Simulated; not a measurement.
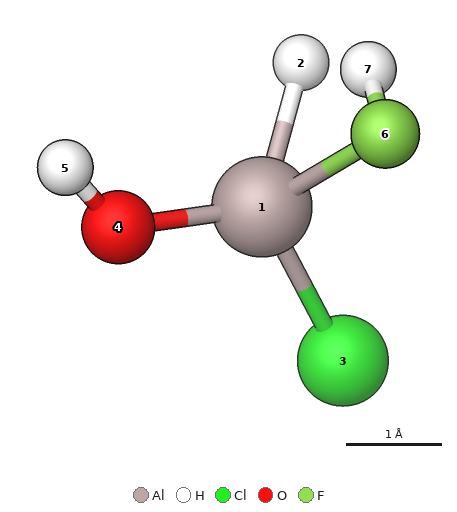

**Figure 1.** The structure as given in the input (ball-and-stick view, seen at a tilt; atoms are numbered from 1 in the order of the input). Sticks mark near contacts. Bond lengths as drawn: Al–Cl 2.10 Å, Al–F 1.93 Å, Al–H 1.69 Å, Al–O 1.69 Å, F–H 1.06 Å and H–O 0.96 Å.

## Molecular dynamics, with input and output: AlH3ClOF (part 1 of 3)

AlH3ClOF, computed with RKS B3LYP/def2-SVP.

It belongs to a series of runs on one base structure; here: dynamics from the highest image of the converged band. Figures and captions count atoms from 1; the log counts them from 0 in places.

Input file
```yaml
crystal:
  periodic: [false, false, false]
  atoms:
    - { symbol: Al, position_ang: [0.081451, -0.264104, -0.022864] }
    - { symbol: H, position_ang: [0.042488, 0.060589, 1.630797] }
    - { symbol: Cl, position_ang: [1.838823, 0.334242, -0.998252] }
    - { symbol: O, position_ang: [-1.365963, -0.257395, -0.896894] }
    - { symbol: H, position_ang: [-2.261339, -0.451722, -0.61237] }
    - { symbol: F, position_ang: [0.380512, -1.936061, 0.900471] }
    - { symbol: H, position_ang: [0.26563, -1.161449, 1.614614] }
basis:
  gaussian: { orbitals: def2-SVP }
hamiltonian:
  xc: b3lyp
md:
  timestep: 0.5
  n_steps: 200
  ensemble: nve
  temperature: 300.0
  initial_velocities: maxwell_boltzmann
  seed: 10531
```

Run on 1 thread of Arm Neoverse V2, 24 GiB of memory available, shared host.

Launch command:
```bash
dft run input.yaml --threads 1 --pin off --max-ram 2048MiB --backend cpu --events-out ev --progress --plain --runs-dir out
```

The program's output
```
Engine: dft, aarch64-unknown-linux-gnu
Functional definition: B3LYP
  parameter a0 = 0.2
  parameter ax = 0.72
  parameter ac = 0.81
  exchange = (1 - a0 - ax)*slater_x + ax*b88_x + a0*exact_x
  correlation = (1 - ac)*vwn_rpa_c + ac*lyp_c
784 factors; integrals over basis functions are off by at most 3.1e-4 eV
mean field evaluation 1: about -23920.8734 eV, gradient 5.9e1 eV
mean field evaluation 2: about -23901.5189 eV, gradient 1.1e2 eV
mean field evaluation 4: about -23926.8885 eV, gradient 7.1e0 eV
mean field evaluation 8: about -23926.9761 eV, gradient 6.9e-2 eV
mean field -23926.97608903 eV, -879.3001529850 hartree, gradient 1.3e-5 eV, S^2 0.000000; 0 other end points of the search recorded, 0 dependent functions left out
the calculation of the forces begins
reference -23926.97631963 eV, -879.3001614594 hartree; 25, 25 occupied and 54, 54 virtual orbitals, 784 factors
md step     0: t =     0.00 fs  T =   300.0 K  F+E_penalty+E_count = -23926.97608903 eV  E_kin = 0.193890 eV  conserved = -23926.78219903 eV  (25 SCF iters)
these checks for a lower state are left out or cut short: starts, cluster_reference, orbital_swaps, neighbouring_geometries, increment
784 factors; integrals over basis functions are off by at most 3.1e-4 eV
mean field evaluation 16: about -23926.9623 eV, gradient 8.6e-1 eV
mean field -23926.97260321 eV, -879.3000248836 hartree, gradient 7.8e-5 eV, S^2 0.000000; 0 other end points of the search recorded, 0 dependent functions left out
the calculation of the forces begins
reference -23926.97283358 eV, -879.3000333492 hartree; 25, 25 occupied and 54, 54 virtual orbitals, 784 factors
md step     1: t =     0.50 fs  T =   294.7 K  F+E_penalty+E_count = -23926.97260321 eV  E_kin = 0.190491 eV  conserved = -23926.78211263 eV  (26 SCF iters)
[... from here on the SCF iterations and repeated set-up lines of each step are left out, up to the last step ...]
md step     2: t =     1.00 fs  T =   281.1 K  F+E_penalty+E_count = -23926.96358312 eV  E_kin = 0.181698 eV  conserved = -23926.78188509 eV  (25 SCF iters)
md step     3: t =     1.50 fs  T =   264.4 K  F+E_penalty+E_count = -23926.95251777 eV  E_kin = 0.170880 eV  conserved = -23926.78163780 eV  (26 SCF iters)
md step     4: t =     2.00 fs  T =   250.1 K  F+E_penalty+E_count = -23926.94317037 eV  E_kin = 0.161653 eV  conserved = -23926.78151698 eV  (26 SCF iters)
md step     5: t =     2.50 fs  T =   241.1 K  F+E_penalty+E_count = -23926.93739413 eV  E_kin = 0.155811 eV  conserved = -23926.78158320 eV  (25 SCF iters)
md step     6: t =     3.00 fs  T =   235.9 K  F+E_penalty+E_count = -23926.93423134 eV  E_kin = 0.152467 eV  conserved = -23926.78176403 eV  (26 SCF iters)
md step     7: t =     3.50 fs  T =   230.6 K  F+E_penalty+E_count = -23926.93097092 eV  E_kin = 0.149050 eV  conserved = -23926.78192068 eV  (26 SCF iters)
md step     8: t =     4.00 fs  T =   221.7 K  F+E_penalty+E_count = -23926.92521707 eV  E_kin = 0.143262 eV  conserved = -23926.78195498 eV  (27 SCF iters)
md step     9: t =     4.50 fs  T =   208.2 K  F+E_penalty+E_count = -23926.91640463 eV  E_kin = 0.134545 eV  conserved = -23926.78185986 eV  (27 SCF iters)
md step    10: t =     5.00 fs  T =   192.3 K  F+E_penalty+E_count = -23926.90596628 eV  E_kin = 0.124270 eV  conserved = -23926.78169619 eV  (27 SCF iters)
md step    11: t =     5.50 fs  T =   177.8 K  F+E_penalty+E_count = -23926.89643173 eV  E_kin = 0.114888 eV  conserved = -23926.78154354 eV  (27 SCF iters)
md step    12: t =     6.00 fs  T =   168.2 K  F+E_penalty+E_count = -23926.89018855 eV  E_kin = 0.108725 eV  conserved = -23926.78146372 eV  (26 SCF iters)
md step    13: t =     6.50 fs  T =   165.6 K  F+E_penalty+E_count = -23926.88848776 eV  E_kin = 0.107002 eV  conserved = -23926.78148584 eV  (26 SCF iters)
md step    14: t =     7.00 fs  T =   169.2 K  F+E_penalty+E_count = -23926.89096574 eV  E_kin = 0.109363 eV  conserved = -23926.78160314 eV  (27 SCF iters)
md step    15: t =     7.50 fs  T =   176.4 K  F+E_penalty+E_count = -23926.89575333 eV  E_kin = 0.113979 eV  conserved = -23926.78177438 eV  (27 SCF iters)
md step    16: t =     8.00 fs  T =   182.9 K  F+E_penalty+E_count = -23926.90015096 eV  E_kin = 0.118222 eV  conserved = -23926.78192944 eV  (27 SCF iters)
md step    17: t =     8.50 fs  T =   185.3 K  F+E_penalty+E_count = -23926.90175132 eV  E_kin = 0.119763 eV  conserved = -23926.78198880 eV  (27 SCF iters)
md step    18: t =     9.00 fs  T =   182.2 K  F+E_penalty+E_count = -23926.89967349 eV  E_kin = 0.117771 eV  conserved = -23926.78190225 eV  (25 SCF iters)
md step    19: t =     9.50 fs  T =   175.8 K  F+E_penalty+E_count = -23926.89529444 eV  E_kin = 0.113600 eV  conserved = -23926.78169429 eV  (27 SCF iters)
md step    20: t =    10.00 fs  T =   170.7 K  F+E_penalty+E_count = -23926.89181848 eV  E_kin = 0.110344 eV  conserved = -23926.78147446 eV  (27 SCF iters)
md step    21: t =    10.50 fs  T =   172.1 K  F+E_penalty+E_count = -23926.89258968 eV  E_kin = 0.111213 eV  conserved = -23926.78137662 eV  (26 SCF iters)
md step    22: t =    11.00 fs  T =   182.0 K  F+E_penalty+E_count = -23926.89908464 eV  E_kin = 0.117627 eV  conserved = -23926.78145807 eV  (26 SCF iters)
md step    23: t =    11.50 fs  T =   198.7 K  F+E_penalty+E_count = -23926.91005999 eV  E_kin = 0.128408 eV  conserved = -23926.78165211 eV  (27 SCF iters)
md step    24: t =    12.00 fs  T =   217.7 K  F+E_penalty+E_count = -23926.92253697 eV  E_kin = 0.140713 eV  conserved = -23926.78182425 eV  (27 SCF iters)
md step    25: t =    12.50 fs  T =   235.1 K  F+E_penalty+E_count = -23926.93381873 eV  E_kin = 0.151946 eV  conserved = -23926.78187303 eV  (27 SCF iters)
md step    26: t =    13.00 fs  T =   249.6 K  F+E_penalty+E_count = -23926.94306969 eV  E_kin = 0.161288 eV  conserved = -23926.78178200 eV  (26 SCF iters)
md step    27: t =    13.50 fs  T =   263.1 K  F+E_penalty+E_count = -23926.95162364 eV  E_kin = 0.170017 eV  conserved = -23926.78160637 eV  (26 SCF iters)
md step    28: t =    14.00 fs  T =   279.7 K  F+E_penalty+E_count = -23926.96218274 eV  E_kin = 0.180754 eV  conserved = -23926.78142828 eV  (26 SCF iters)
md step    29: t =    14.50 fs  T =   303.6 K  F+E_penalty+E_count = -23926.97756283 eV  E_kin = 0.196243 eV  conserved = -23926.78132018 eV  (27 SCF iters)
md step    30: t =    15.00 fs  T =   337.6 K  F+E_penalty+E_count = -23926.99955049 eV  E_kin = 0.218220 eV  conserved = -23926.78133090 eV  (26 SCF iters)
md step    31: t =    15.50 fs  T =   381.6 K  F+E_penalty+E_count = -23927.02814169 eV  E_kin = 0.246659 eV  conserved = -23926.78148299 eV  (26 SCF iters)
md step    32: t =    16.00 fs  T =   432.4 K  F+E_penalty+E_count = -23927.06123592 eV  E_kin = 0.279463 eV  conserved = -23926.78177253 eV  (26 SCF iters)
md step    33: t =    16.50 fs  T =   483.7 K  F+E_penalty+E_count = -23927.09480175 eV  E_kin = 0.312637 eV  conserved = -23926.78216499 eV  (26 SCF iters)
md step    34: t =    17.00 fs  T =   527.6 K  F+E_penalty+E_count = -23927.12356487 eV  E_kin = 0.340979 eV  conserved = -23926.78258585 eV  (26 SCF iters)
md step    35: t =    17.50 fs  T =   556.1 K  F+E_penalty+E_count = -23927.14232647 eV  E_kin = 0.359422 eV  conserved = -23926.78290465 eV  (26 SCF iters)
md step    36: t =    18.00 fs  T =   565.0 K  F+E_penalty+E_count = -23927.14807742 eV  E_kin = 0.365154 eV  conserved = -23926.78292314 eV  (26 SCF iters)
md step    37: t =    18.50 fs  T =   557.8 K  F+E_penalty+E_count = -23927.14291328 eV  E_kin = 0.360481 eV  conserved = -23926.78243261 eV  (26 SCF iters)
md step    38: t =    19.00 fs  T =   549.6 K  F+E_penalty+E_count = -23927.13665032 eV  E_kin = 0.355203 eV  conserved = -23926.78144707 eV  (30 SCF iters)
md step    39: t =    19.50 fs  T =   565.0 K  F+E_penalty+E_count = -23927.14567967 eV  E_kin = 0.365165 eV  conserved = -23926.78051432 eV  (30 SCF iters)
md step    40: t =    20.00 fs  T =   624.7 K  F+E_penalty+E_count = -23927.18427664 eV  E_kin = 0.403772 eV  conserved = -23926.78050486 eV  (29 SCF iters)
md step    41: t =    20.50 fs  T =   728.2 K  F+E_penalty+E_count = -23927.25229422 eV  E_kin = 0.470654 eV  conserved = -23926.78163984 eV  (30 SCF iters)
md step    42: t =    21.00 fs  T =   850.1 K  F+E_penalty+E_count = -23927.33246751 eV  E_kin = 0.549390 eV  conserved = -23926.78307709 eV  (30 SCF iters)
md step    43: t =    21.50 fs  T =   957.3 K  F+E_penalty+E_count = -23927.40252305 eV  E_kin = 0.618687 eV  conserved = -23926.78383650 eV  (30 SCF iters)
md step    44: t =    22.00 fs  T =  1030.5 K  F+E_penalty+E_count = -23927.44967393 eV  E_kin = 0.666006 eV  conserved = -23926.78366769 eV  (30 SCF iters)
md step    45: t =    22.50 fs  T =  1071.0 K  F+E_penalty+E_count = -23927.47513677 eV  E_kin = 0.692219 eV  conserved = -23926.78291809 eV  (31 SCF iters)
md step    46: t =    23.00 fs  T =  1094.7 K  F+E_penalty+E_count = -23927.48954622 eV  E_kin = 0.707502 eV  conserved = -23926.78204374 eV  (30 SCF iters)
md step    47: t =    23.50 fs  T =  1121.3 K  F+E_penalty+E_count = -23927.50606352 eV  E_kin = 0.724705 eV  conserved = -23926.78135852 eV  (29 SCF iters)
md step    48: t =    24.00 fs  T =  1167.0 K  F+E_penalty+E_count = -23927.53526758 eV  E_kin = 0.754246 eV  conserved = -23926.78102124 eV  (29 SCF iters)
md step    49: t =    24.50 fs  T =  1239.8 K  F+E_penalty+E_count = -23927.58239504 eV  E_kin = 0.801296 eV  conserved = -23926.78109947 eV  (28 SCF iters)
md step    50: t =    25.00 fs  T =  1337.7 K  F+E_penalty+E_count = -23927.64614917 eV  E_kin = 0.864534 eV  conserved = -23926.78161472 eV  (28 SCF iters)
md step    51: t =    25.50 fs  T =  1448.1 K  F+E_penalty+E_count = -23927.71845369 eV  E_kin = 0.935919 eV  conserved = -23926.78253449 eV  (28 SCF iters)
md step    52: t =    26.00 fs  T =  1549.8 K  F+E_penalty+E_count = -23927.78531493 eV  E_kin = 1.001631 eV  conserved = -23926.78368440 eV  (28 SCF iters)
md step    53: t =    26.50 fs  T =  1617.7 K  F+E_penalty+E_count = -23927.83011529 eV  E_kin = 1.045532 eV  conserved = -23926.78458283 eV  (28 SCF iters)
md step    54: t =    27.00 fs  T =  1635.6 K  F+E_penalty+E_count = -23927.84151348 eV  E_kin = 1.057114 eV  conserved = -23926.78439956 eV  (29 SCF iters)
md step    55: t =    27.50 fs  T =  1613.7 K  F+E_penalty+E_count = -23927.82553487 eV  E_kin = 1.042924 eV  conserved = -23926.78261038 eV  (26 SCF iters)
md step    56: t =    28.00 fs  T =  1594.8 K  F+E_penalty+E_count = -23927.81111681 eV  E_kin = 1.030720 eV  conserved = -23926.78039669 eV  (28 SCF iters)
md step    57: t =    28.50 fs  T =  1625.7 K  F+E_penalty+E_count = -23927.83095474 eV  E_kin = 1.050686 eV  conserved = -23926.78026898 eV  (28 SCF iters)
md step    58: t =    29.00 fs  T =  1708.2 K  F+E_penalty+E_count = -23927.88661965 eV  E_kin = 1.104031 eV  conserved = -23926.78258870 eV  (28 SCF iters)
md step    59: t =    29.50 fs  T =  1793.6 K  F+E_penalty+E_count = -23927.94406531 eV  E_kin = 1.159223 eV  conserved = -23926.78484188 eV  (28 SCF iters)
md step    60: t =    30.00 fs  T =  1830.6 K  F+E_penalty+E_count = -23927.96837286 eV  E_kin = 1.183133 eV  conserved = -23926.78523966 eV  (28 SCF iters)
md step    61: t =    30.50 fs  T =  1805.3 K  F+E_penalty+E_count = -23927.95092560 eV  E_kin = 1.166796 eV  conserved = -23926.78412941 eV  (28 SCF iters)
md step    62: t =    31.00 fs  T =  1739.3 K  F+E_penalty+E_count = -23927.90669586 eV  E_kin = 1.124105 eV  conserved = -23926.78259085 eV  (28 SCF iters)
md step    63: t =    31.50 fs  T =  1667.0 K  F+E_penalty+E_count = -23927.85872533 eV  E_kin = 1.077357 eV  conserved = -23926.78136792 eV  (29 SCF iters)
md step    64: t =    32.00 fs  T =  1617.4 K  F+E_penalty+E_count = -23927.82611336 eV  E_kin = 1.045350 eV  conserved = -23926.78076374 eV  (29 SCF iters)
md step    65: t =    32.50 fs  T =  1605.5 K  F+E_penalty+E_count = -23927.81850277 eV  E_kin = 1.037658 eV  conserved = -23926.78084473 eV  (29 SCF iters)
md step    66: t =    33.00 fs  T =  1629.3 K  F+E_penalty+E_count = -23927.83459518 eV  E_kin = 1.053015 eV  conserved = -23926.78157991 eV  (29 SCF iters)
md step    67: t =    33.50 fs  T =  1670.8 K  F+E_penalty+E_count = -23927.86268296 eV  E_kin = 1.079844 eV  conserved = -23926.78283882 eV  (29 SCF iters)
md step    68: t =    34.00 fs  T =  1700.4 K  F+E_penalty+E_count = -23927.88321077 eV  E_kin = 1.098958 eV  conserved = -23926.78425261 eV  (28 SCF iters)
md step    69: t =    34.50 fs  T =  1687.0 K  F+E_penalty+E_count = -23927.87533000 eV  E_kin = 1.090303 eV  conserved = -23926.78502702 eV  (28 SCF iters)
md step    70: t =    35.00 fs  T =  1617.6 K  F+E_penalty+E_count = -23927.82956990 eV  E_kin = 1.045453 eV  conserved = -23926.78411658 eV  (28 SCF iters)
md step    71: t =    35.50 fs  T =  1517.9 K  F+E_penalty+E_count = -23927.76246440 eV  E_kin = 0.981017 eV  conserved = -23926.78144760 eV  (28 SCF iters)
md step    72: t =    36.00 fs  T =  1447.6 K  F+E_penalty+E_count = -23927.71483681 eV  E_kin = 0.935562 eV  conserved = -23926.77927509 eV  (29 SCF iters)
md step    73: t =    36.50 fs  T =  1451.4 K  F+E_penalty+E_count = -23927.71818093 eV  E_kin = 0.938050 eV  conserved = -23926.78013120 eV  (29 SCF iters)
md step    74: t =    37.00 fs  T =  1512.1 K  F+E_penalty+E_count = -23927.76020515 eV  E_kin = 0.977240 eV  conserved = -23926.78296507 eV  (25 SCF iters)
md step    75: t =    37.50 fs  T =  1569.3 K  F+E_penalty+E_count = -23927.79902704 eV  E_kin = 1.014240 eV  conserved = -23926.78478680 eV  (30 SCF iters)
md step    76: t =    38.00 fs  T =  1579.3 K  F+E_penalty+E_count = -23927.80526494 eV  E_kin = 1.020701 eV  conserved = -23926.78456442 eV  (30 SCF iters)
md step    77: t =    38.50 fs  T =  1541.7 K  F+E_penalty+E_count = -23927.77955908 eV  E_kin = 0.996396 eV  conserved = -23926.78316261 eV  (29 SCF iters)
md step    78: t =    39.00 fs  T =  1485.7 K  F+E_penalty+E_count = -23927.74186053 eV  E_kin = 0.960213 eV  conserved = -23926.78164756 eV  (29 SCF iters)
md step    79: t =    39.50 fs  T =  1446.3 K  F+E_penalty+E_count = -23927.71532958 eV  E_kin = 0.934718 eV  conserved = -23926.78061140 eV  (30 SCF iters)
md step    80: t =    40.00 fs  T =  1448.4 K  F+E_penalty+E_count = -23927.71634200 eV  E_kin = 0.936070 eV  conserved = -23926.78027159 eV  (30 SCF iters)
md step    81: t =    40.50 fs  T =  1500.3 K  F+E_penalty+E_count = -23927.75034290 eV  E_kin = 0.969664 eV  conserved = -23926.78067908 eV  (29 SCF iters)
md step    82: t =    41.00 fs  T =  1592.1 K  F+E_penalty+E_count = -23927.81078493 eV  E_kin = 1.028990 eV  conserved = -23926.78179510 eV  (29 SCF iters)
md step    83: t =    41.50 fs  T =  1696.8 K  F+E_penalty+E_count = -23927.88001812 eV  E_kin = 1.096611 eV  conserved = -23926.78340738 eV  (30 SCF iters)
md step    84: t =    42.00 fs  T =  1777.0 K  F+E_penalty+E_count = -23927.93338530 eV  E_kin = 1.148476 eV  conserved = -23926.78490948 eV  (30 SCF iters)
md step    85: t =    42.50 fs  T =  1801.4 K  F+E_penalty+E_count = -23927.94946626 eV  E_kin = 1.164273 eV  conserved = -23926.78519370 eV  (30 SCF iters)
md step    86: t =    43.00 fs  T =  1769.2 K  F+E_penalty+E_count = -23927.92680466 eV  E_kin = 1.143450 eV  conserved = -23926.78335490 eV  (30 SCF iters)
md step    87: t =    43.50 fs  T =  1724.7 K  F+E_penalty+E_count = -23927.89512215 eV  E_kin = 1.114660 eV  conserved = -23926.78046204 eV  (30 SCF iters)
md step    88: t =    44.00 fs  T =  1729.2 K  F+E_penalty+E_count = -23927.89717017 eV  E_kin = 1.117571 eV  conserved = -23926.77959966 eV  (30 SCF iters)
md step    89: t =    44.50 fs  T =  1800.3 K  F+E_penalty+E_count = -23927.94533574 eV  E_kin = 1.163533 eV  conserved = -23926.78180276 eV  (30 SCF iters)
```

Run time: the B3LYP/def2-SVP dynamics run behind this (7 atoms in its input) needed 8 min on one thread of Arm Neoverse V2. The machine was shared, so the time is rough. The program was a development build.
